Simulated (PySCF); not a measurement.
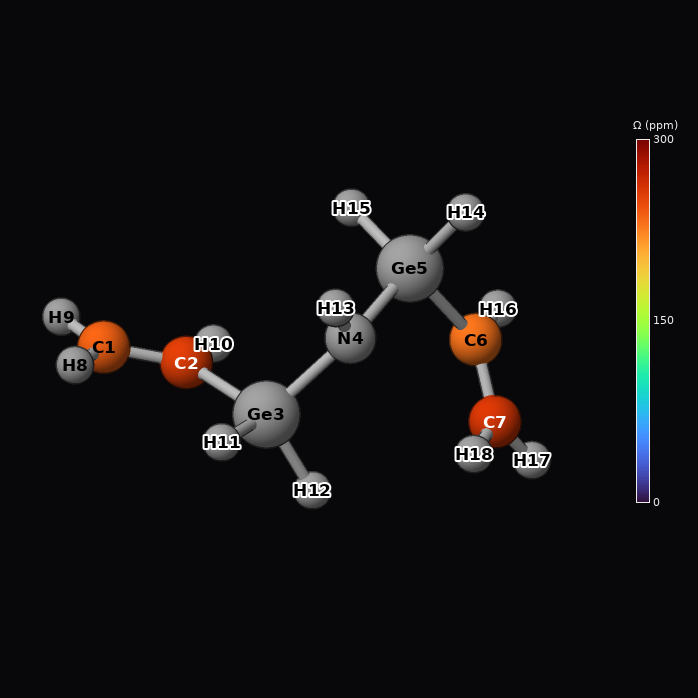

The C atoms are coloured by the span of their shielding tensor. The computed structure is the end point of a GFN2-xTB optimisation. No frequency run is at hand to confirm it as a minimum. Method: GIAO PBE0/pcSseg-1 NMR shielding, non-relativistic, gas phase (PySCF 2.14.0). Principal shieldings σ11 ≤ σ22 ≤ σ33, span Ω = σ33 − σ11, skew κ = 3(σiso − σ22)/Ω.

Give the shielding tensors of the C atoms.

| atom | σ11 | σ22 | σ33 | σiso | Ω | κ |
| --- | --- | --- | --- | --- | --- | --- |
| C1 | −74.2 | 55.1 | 161.4 | 47.4 | 235.7 | −0.10 |
| C2 | −78.7 | 30.7 | 174.8 | 42.3 | 253.6 | 0.14 |
| C6 | −62.7 | 42.5 | 166.8 | 48.8 | 229.5 | 0.08 |
| C7 | −86.4 | 43.0 | 170.4 | 42.3 | 256.9 | −0.01 |

Shieldings and span in ppm.

The geometry is semi-empirical. Around Ge such bond lengths and angles can be off by a tenth of an ångström or more and by several degrees, and values that hang on the shape move with them.

Cost: the PBE0/pcSseg-1 NMR shielding run behind this (18 atoms in its input) took 57 s (wall time) on one thread of Arm Neoverse V1, with a peak memory of 0.95 GiB. The host was shared with other jobs, which can slow a run.
